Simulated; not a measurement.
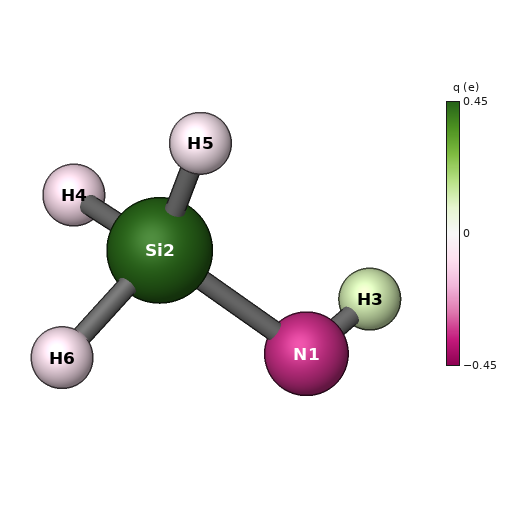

Atoms are coloured by their Mulliken charges. State: neutral, doublet. Geometry: atoms displaced at random (about 0.06 Å) from a stationary point of PBE0-D4. Level of theory: UHF-CCSD(T), frozen core/def2-TZVPP.

List the Mulliken charges.

| atom | value (e) |
| --- | --- |
| N1 | −0.34 |
| Si2 | 0.44 |
| H3 | 0.13 |
| H4 | −0.09 |
| H5 | −0.06 |
| H6 | −0.08 |

Mulliken values depend strongly on the basis set and can even reverse the polarity of a bond.

Timing: the CCSD(T)/def2-TZVPP run behind this (6 atoms in its input) took 97 s of wall time on 2 threads (processor not recorded). The program was a development build.
